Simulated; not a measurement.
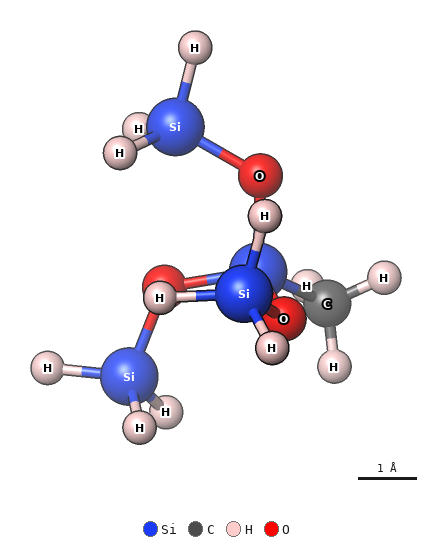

Figure 1. The structure as given in the input (ball-and-stick view, seen at an oblique angle). Bond lengths as drawn: C–H 1.10 Å, C–Si 1.87 Å, H–Si 1.44 to 1.45 Å and O–Si 1.68 to 1.70 Å.

Molecular dynamics of CH₁₂O₃Si₄ (part 1 of 3)

- system: CH₁₂O₃Si₄
- method: RKS B3LYP-D4/STO-3G

One setting was made poor on purpose. It belongs to a series of runs on one base structure; here: dynamics from the start.

Input file:
```yaml
crystal:
  periodic: [false, false, false]
  atoms:
    - { symbol: Si, position_ang: [-0.092459, -0.147412, 0.569161] }
    - { symbol: C, position_ang: [0.248413, 0.13034, 2.389345] }
    - { symbol: H, position_ang: [-0.680867, 0.145499, 2.971887] }
    - { symbol: H, position_ang: [0.892302, -0.65696, 2.800445] }
    - { symbol: H, position_ang: [0.754495, 1.090799, 2.545469] }
    - { symbol: O, position_ang: [1.265285, 0.14534, -0.371313] }
    - { symbol: Si, position_ang: [1.753357, -1.065936, -1.456545] }
    - { symbol: H, position_ang: [0.735163, -1.399721, -2.43343] }
    - { symbol: H, position_ang: [2.885323, -0.505592, -2.160327] }
    - { symbol: H, position_ang: [2.185727, -2.283261, -0.79932] }
    - { symbol: O, position_ang: [-1.342938, 0.896764, 0.168005] }
    - { symbol: Si, position_ang: [-1.757575, 1.11441, -1.461937] }
    - { symbol: H, position_ang: [-2.078623, -0.141047, -2.11441] }
    - { symbol: H, position_ang: [-2.925295, 1.964965, -1.480295] }
    - { symbol: H, position_ang: [-0.698625, 1.7498, -2.221732] }
    - { symbol: O, position_ang: [-0.469537, -1.733534, 0.160642] }
    - { symbol: Si, position_ang: [-1.802691, -2.53688, 0.818206] }
    - { symbol: H, position_ang: [-1.709276, -2.644013, 2.261952] }
    - { symbol: H, position_ang: [-3.049256, -1.86533, 0.50261] }
    - { symbol: H, position_ang: [-1.820524, -3.862933, 0.244086] }
basis:
  gaussian: { orbitals: STO-3G }
hamiltonian:
  xc: b3lyp
  dispersion: d4
md:
  timestep: 2.0
  n_steps: 40
  ensemble: nve
  temperature: 1500.0
  initial_velocities: maxwell_boltzmann
  seed: 47825
```

Hardware: 2 threads of Arm Neoverse V1, 24 GiB of memory available, shared host.

Command:
```bash
dft run input.yaml --threads 2 --pin off --max-ram 3072MiB --backend cpu --events-out ev --progress --plain --runs-dir out
```

What the program printed:
```
Engine: dft, aarch64-unknown-linux-gnu
Functional definition: B3LYP
  parameter a0 = 0.2
  parameter ax = 0.72
  parameter ac = 0.81
  exchange = (1 - a0 - ax)*slater_x + ax*b88_x + a0*exact_x
  correlation = (1 - ac)*vwn_rpa_c + ac*lyp_c
940 factors; integrals over basis functions are off by at most 1.5e-5 eV
mean field evaluation 1: about -38418.3539 eV, gradient 4.6e1 eV
mean field evaluation 2: about -38417.5817 eV, gradient 5.1e1 eV
mean field evaluation 4: about -38425.1517 eV, gradient 1.5e0 eV
mean field evaluation 8: about -38425.1002 eV, gradient 2.4e-2 eV
mean field -38425.10016435 eV, -1412.0963855714 hartree, gradient 2.8e-5 eV, S^2 0.000000; 0 other end points of the search recorded, 0 dependent functions left out
the calculation of the forces begins
reference -38425.10043599 eV, -1412.0963955541 hartree; 49, 49 occupied and 19, 19 virtual orbitals, 940 factors
md step     0: t =     0.00 fs  T =  1500.0 K  F+E_penalty+E_count = -38426.13504253 eV  E_kin = 3.490020 eV  conserved = -38422.64502256 eV  (23 SCF iters)
these checks for a lower state are left out or cut short: starts, cluster_reference, orbital_swaps, neighbouring_geometries, increment
940 factors; integrals over basis functions are off by at most 2.2e-5 eV
mean field evaluation 16: about -38424.1743 eV, gradient 1.1e-1 eV
mean field -38424.12012862 eV, -1412.0603699226 hartree, gradient 2.2e-5 eV, S^2 0.000000; 0 other end points of the search recorded, 0 dependent functions left out
[... from here on the field's lines of each further geometry are left out, up to the last ...]
md step     1: t =     2.00 fs  T =  1183.2 K  F+E_penalty+E_count = -38425.15529950 eV  E_kin = 2.752860 eV  conserved = -38422.40243952 eV  (26 SCF iters, 7 dispersion substeps)
md step     2: t =     4.00 fs  T =   907.7 K  F+E_penalty+E_count = -38424.59260358 eV  E_kin = 2.111910 eV  conserved = -38422.48069380 eV  (26 SCF iters, 7 dispersion substeps)
md step     3: t =     6.00 fs  T =   729.6 K  F+E_penalty+E_count = -38424.15581642 eV  E_kin = 1.697638 eV  conserved = -38422.45817867 eV  (26 SCF iters, 7 dispersion substeps)
md step     4: t =     8.00 fs  T =   650.2 K  F+E_penalty+E_count = -38423.96471288 eV  E_kin = 1.512768 eV  conserved = -38422.45194468 eV  (26 SCF iters, 7 dispersion substeps)
md step     5: t =    10.00 fs  T =   750.7 K  F+E_penalty+E_count = -38424.19613253 eV  E_kin = 1.746551 eV  conserved = -38422.44958122 eV  (26 SCF iters, 7 dispersion substeps)
md step     6: t =    12.00 fs  T =  1045.7 K  F+E_penalty+E_count = -38424.95850386 eV  E_kin = 2.432967 eV  conserved = -38422.52553644 eV  (25 SCF iters, 7 dispersion substeps)
md step     7: t =    14.00 fs  T =  1109.9 K  F+E_penalty+E_count = -38425.06416274 eV  E_kin = 2.582350 eV  conserved = -38422.48181269 eV  (26 SCF iters, 7 dispersion substeps)
md step     8: t =    16.00 fs  T =  1035.1 K  F+E_penalty+E_count = -38424.82224649 eV  E_kin = 2.408340 eV  conserved = -38422.41390627 eV  (26 SCF iters, 7 dispersion substeps)
md step     9: t =    18.00 fs  T =  1127.1 K  F+E_penalty+E_count = -38425.17005937 eV  E_kin = 2.622447 eV  conserved = -38422.54761235 eV  (26 SCF iters, 7 dispersion substeps)
md step    10: t =    20.00 fs  T =   832.1 K  F+E_penalty+E_count = -38424.38694700 eV  E_kin = 1.936044 eV  conserved = -38422.45090332 eV  (26 SCF iters, 7 dispersion substeps)
md step    11: t =    22.00 fs  T =   579.1 K  F+E_penalty+E_count = -38423.78494777 eV  E_kin = 1.347454 eV  conserved = -38422.43749375 eV  (26 SCF iters, 7 dispersion substeps)
md step    12: t =    24.00 fs  T =   608.5 K  F+E_penalty+E_count = -38423.91353404 eV  E_kin = 1.415776 eV  conserved = -38422.49775801 eV  (26 SCF iters, 7 dispersion substeps)
md step    13: t =    26.00 fs  T =   633.2 K  F+E_penalty+E_count = -38423.91288195 eV  E_kin = 1.473289 eV  conserved = -38422.43959342 eV  (26 SCF iters, 7 dispersion substeps)
md step    14: t =    28.00 fs  T =   827.6 K  F+E_penalty+E_count = -38424.42605281 eV  E_kin = 1.925676 eV  conserved = -38422.50037640 eV  (26 SCF iters, 7 dispersion substeps)
md step    15: t =    30.00 fs  T =  1023.2 K  F+E_penalty+E_count = -38424.88040953 eV  E_kin = 2.380609 eV  conserved = -38422.49980060 eV  (26 SCF iters, 7 dispersion substeps)
md step    16: t =    32.00 fs  T =   927.5 K  F+E_penalty+E_count = -38424.66877206 eV  E_kin = 2.157910 eV  conserved = -38422.51086175 eV  (26 SCF iters, 7 dispersion substeps)
md step    17: t =    34.00 fs  T =   647.7 K  F+E_penalty+E_count = -38423.89806129 eV  E_kin = 1.507070 eV  conserved = -38422.39099156 eV  (24 SCF iters, 7 dispersion substeps)
md step    18: t =    36.00 fs  T =   666.4 K  F+E_penalty+E_count = -38424.04965725 eV  E_kin = 1.550614 eV  conserved = -38422.49904340 eV  (26 SCF iters, 7 dispersion substeps)
md step    19: t =    38.00 fs  T =   575.4 K  F+E_penalty+E_count = -38423.79752959 eV  E_kin = 1.338843 eV  conserved = -38422.45868634 eV  (26 SCF iters, 7 dispersion substeps)
md step    20: t =    40.00 fs  T =   565.4 K  F+E_penalty+E_count = -38423.75520977 eV  E_kin = 1.315523 eV  conserved = -38422.43968684 eV  (26 SCF iters, 7 dispersion substeps)
md step    21: t =    42.00 fs  T =   750.7 K  F+E_penalty+E_count = -38424.25747125 eV  E_kin = 1.746738 eV  conserved = -38422.51073340 eV  (26 SCF iters, 7 dispersion substeps)
md step    22: t =    44.00 fs  T =   770.8 K  F+E_penalty+E_count = -38424.25553723 eV  E_kin = 1.793410 eV  conserved = -38422.46212703 eV  (26 SCF iters, 7 dispersion substeps)
md step    23: t =    46.00 fs  T =   826.9 K  F+E_penalty+E_count = -38424.38295555 eV  E_kin = 1.923827 eV  conserved = -38422.45912904 eV  (26 SCF iters, 7 dispersion substeps)
md step    24: t =    48.00 fs  T =   921.4 K  F+E_penalty+E_count = -38424.64146220 eV  E_kin = 2.143765 eV  conserved = -38422.49769708 eV  (26 SCF iters, 7 dispersion substeps)
md step    25: t =    50.00 fs  T =   786.3 K  F+E_penalty+E_count = -38424.34806294 eV  E_kin = 1.829555 eV  conserved = -38422.51850777 eV  (26 SCF iters, 7 dispersion substeps)
md step    26: t =    52.00 fs  T =   503.9 K  F+E_penalty+E_count = -38423.57889363 eV  E_kin = 1.172466 eV  conserved = -38422.40642740 eV  (26 SCF iters, 7 dispersion substeps)
md step    27: t =    54.00 fs  T =   525.7 K  F+E_penalty+E_count = -38423.68598154 eV  E_kin = 1.223189 eV  conserved = -38422.46279227 eV  (26 SCF iters, 7 dispersion substeps)
md step    28: t =    56.00 fs  T =   646.8 K  F+E_penalty+E_count = -38423.99493450 eV  E_kin = 1.504940 eV  conserved = -38422.48999463 eV  (26 SCF iters, 7 dispersion substeps)
md step    29: t =    58.00 fs  T =   782.3 K  F+E_penalty+E_count = -38424.24888987 eV  E_kin = 1.820243 eV  conserved = -38422.42864731 eV  (26 SCF iters, 7 dispersion substeps)
md step    30: t =    60.00 fs  T =  1014.4 K  F+E_penalty+E_count = -38424.91586289 eV  E_kin = 2.360161 eV  conserved = -38422.55570193 eV  (26 SCF iters, 7 dispersion substeps)
md step    31: t =    62.00 fs  T =   873.8 K  F+E_penalty+E_count = -38424.50855516 eV  E_kin = 2.033099 eV  conserved = -38422.47545629 eV  (26 SCF iters, 7 dispersion substeps)
md step    32: t =    64.00 fs  T =   689.2 K  F+E_penalty+E_count = -38424.02201311 eV  E_kin = 1.603632 eV  conserved = -38422.41838061 eV  (26 SCF iters, 7 dispersion substeps)
md step    33: t =    66.00 fs  T =   732.2 K  F+E_penalty+E_count = -38424.20417180 eV  E_kin = 1.703583 eV  conserved = -38422.50058923 eV  (26 SCF iters, 9 dispersion substeps)
md step    34: t =    68.00 fs  T =   685.7 K  F+E_penalty+E_count = -38424.05833044 eV  E_kin = 1.595306 eV  conserved = -38422.46302478 eV  (26 SCF iters, 9 dispersion substeps)
md step    35: t =    70.00 fs  T =   661.6 K  F+E_penalty+E_count = -38423.99469700 eV  E_kin = 1.539293 eV  conserved = -38422.45540401 eV  (26 SCF iters, 9 dispersion substeps)
md step    36: t =    72.00 fs  T =   770.8 K  F+E_penalty+E_count = -38424.26269659 eV  E_kin = 1.793397 eV  conserved = -38422.46929974 eV  (24 SCF iters, 9 dispersion substeps)
md step    37: t =    74.00 fs  T =   884.8 K  F+E_penalty+E_count = -38424.56942632 eV  E_kin = 2.058616 eV  conserved = -38422.51080985 eV  (26 SCF iters, 9 dispersion substeps)
md step    38: t =    76.00 fs  T =   878.9 K  F+E_penalty+E_count = -38424.48788185 eV  E_kin = 2.044947 eV  conserved = -38422.44293534 eV  (26 SCF iters, 9 dispersion substeps)
md step    39: t =    78.00 fs  T =   964.7 K  F+E_penalty+E_count = -38424.77462097 eV  E_kin = 2.244556 eV  conserved = -38422.53006461 eV  (26 SCF iters, 9 dispersion substeps)
the calculation of the forces begins
reference -38423.36766956 eV, -1412.0327175624 hartree; 49, 49 occupied and 19, 19 virtual orbitals, 943 factors
943 factors; integrals over basis functions are off by at most 3.6e-5 eV
mean field -38423.36739487 eV, -1412.0327074677 hartree, gradient 2.0e-5 eV, S^2 0.000000; 1 other end points of the search recorded, 0 dependent functions left out
the calculation of the forces begins
reference -38423.36766956 eV, -1412.0327175624 hartree; 49, 49 occupied and 19, 19 virtual orbitals, 943 factors
md step    40: t =    80.00 fs  T =   812.7 K  F+E_penalty+E_count = -38424.38289429 eV  E_kin = 1.890880 eV  conserved = -38422.49201466 eV  (24 SCF iters, 9 dispersion substeps)
```

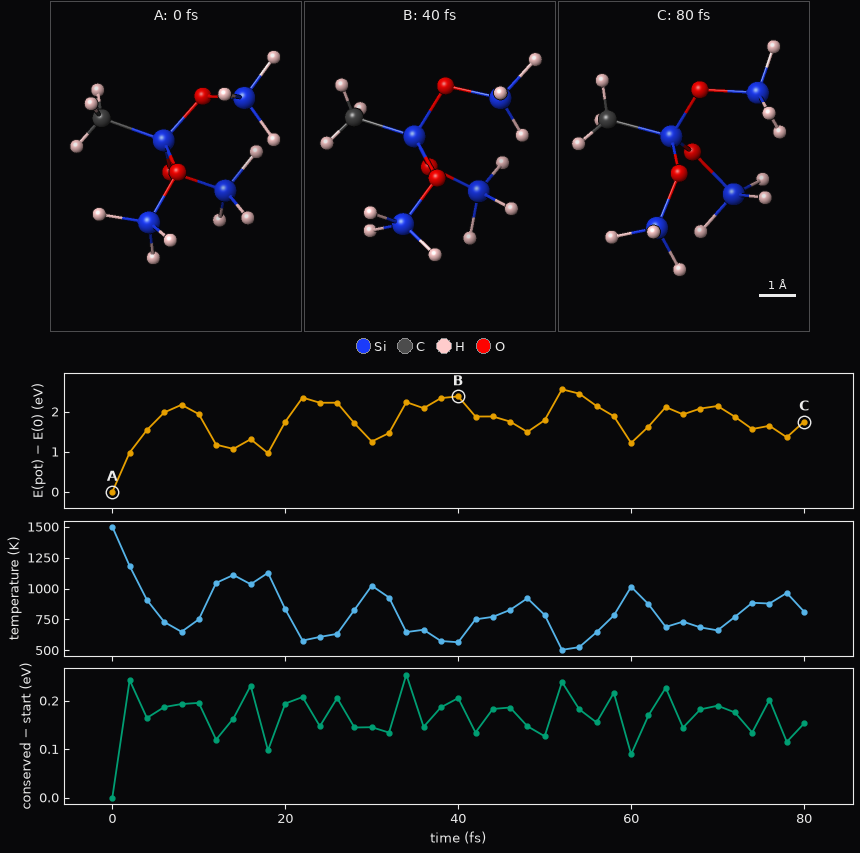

Figure 2. Frames of the molecular dynamics (ball-and-stick, seen at a tilt) above the curves, on which the letters mark them. The trajectory kept here has 41 frames over 80 fs. The temperature starts at 1500 K, ranges from 504 to 1500 K and averages 764 K over the second half. The potential energy ends 1.752 eV above its first value. The conserved quantity stays within 0.25 eV. After an unweighted best fit of the last frame on the first, the root-mean-square displacement is 0.97 Å, and H20 has moved furthest (2.08 Å).

```
Total energy: -38424.38316898 eV, -1412.0700364778 hartree
Atom 0 at    -0.026870    -0.168939     0.596535 Å, force     2.157208    -0.151333     0.502439 eV/Å
Atom 1 at     0.079904     0.321907     2.415175 Å, force    -0.153556     2.964603     0.886017 eV/Å
Atom 2 at    -0.555108    -0.212969     3.182873 Å, force     1.296296    -0.177550    -0.952303 eV/Å
Atom 3 at     1.163908     0.507436     2.714758 Å, force    -1.429950    -1.046057     0.041610 eV/Å
Atom 4 at    -0.347323     1.384070     2.499417 Å, force     0.482818    -1.341298    -0.424072 eV/Å
Atom 5 at     1.595718    -0.513845     0.022739 Å, force    -1.674417     1.687600     1.971204 eV/Å
Atom 6 at     1.776139    -0.712617    -1.610527 Å, force    -3.156465    -2.682085    -1.391354 eV/Å
Atom 7 at     0.536115    -0.318503    -2.425663 Å, force     1.885689     0.208628     0.686876 eV/Å
Atom 8 at     3.003760    -0.136270    -1.915353 Å, force     1.310778     0.707051    -0.924145 eV/Å
Atom 9 at     1.739994    -2.198544    -1.868509 Å, force     0.584787     1.187292     0.022303 eV/Å
Atom 10 at    -0.853278     1.029789    -0.176030 Å, force     0.066804     0.432568    -0.682384 eV/Å
Atom 11 at    -1.927466     0.898819    -1.503130 Å, force     0.991478     0.174365     1.050409 eV/Å
Atom 12 at    -1.495351    -0.280421    -2.292919 Å, force    -1.103822     0.403173     0.312109 eV/Å
Atom 13 at    -3.185402     0.970399    -0.737231 Å, force    -0.096544    -0.502794    -1.062697 eV/Å
Atom 14 at    -1.806591     2.080324    -2.368545 Å, force    -0.045116    -0.397920     0.367315 eV/Å
Atom 15 at    -0.563939    -1.675950     0.364207 Å, force    -2.241705    -2.423730    -0.345941 eV/Å
Atom 16 at    -1.961050    -2.537661     0.839233 Å, force    -0.837366     1.042612     0.313140 eV/Å
Atom 17 at    -1.585269    -3.950982     1.052409 Å, force    -0.271196     0.746459    -0.232491 eV/Å
Atom 18 at    -2.608954    -1.951863     2.021685 Å, force     0.876854    -0.361274     0.229000 eV/Å
Atom 19 at    -3.195997    -2.361738     0.010816 Å, force     1.357425    -0.470310    -0.367036 eV/Å
Dipole moment:    -0.306574     0.102944    -0.178209 e Å
```

Trajectory as extended XYZ (Å, eV, eV/Å), 23 of the 41 frames kept, from step=0 to step=40:
```
20
Properties=species:S:1:pos:R:3:forces:R:3 step=0 time_fs=0.0 energy=-38426.13504 temperature=1500.0
Si   -0.0925   -0.1474    0.5692   -0.0073   0.0050  -0.0005
C     0.2484    0.1303    2.3893    0.0004  -0.0017  -0.0007
H    -0.6809    0.1455    2.9719    0.0004  -0.0007   0.0013
H     0.8923   -0.6570    2.8004   -0.0006   0.0000   0.0005
H     0.7545    1.0908    2.5455    0.0006   0.0012  -0.0005
O     1.2653    0.1453   -0.3713   -0.0042  -0.0051  -0.0085
Si    1.7534   -1.0659   -1.4565   -0.0074  -0.0019   0.0084
H     0.7352   -1.3997   -2.4334    0.0023   0.0030  -0.0037
H     2.8853   -0.5056   -2.1603   -0.0002  -0.0015  -0.0002
H     2.1857   -2.2833   -0.7993    0.0051   0.0016   0.0004
O    -1.3429    0.8968    0.1680   -0.0009   0.0013   0.0077
Si   -1.7576    1.1144   -1.4619    0.0055   0.0008  -0.0018
H    -2.0786   -0.1410   -2.1144   -0.0017  -0.0030  -0.0016
H    -2.9253    1.9650   -1.4803   -0.0002  -0.0009   0.0020
H    -0.6986    1.7498   -2.2217    0.0007   0.0030  -0.0009
O    -0.4695   -1.7335    0.1606    0.0184  -0.0027  -0.0071
Si   -1.8027   -2.5369    0.8182   -0.0102  -0.0027   0.0062
H    -1.7093   -2.6440    2.2620   -0.0009   0.0005  -0.0004
H    -3.0493   -1.8653    0.5026    0.0000  -0.0018  -0.0017
H    -1.8205   -3.8629    0.2441    0.0004   0.0056   0.0011
```

Run time: the B3LYP-D4/STO-3G dynamics run behind this (20 atoms in its input) took 3.3 min of wall time on 2 threads of Arm Neoverse V1. The machine was shared, so the time is rough. The program was a development build.
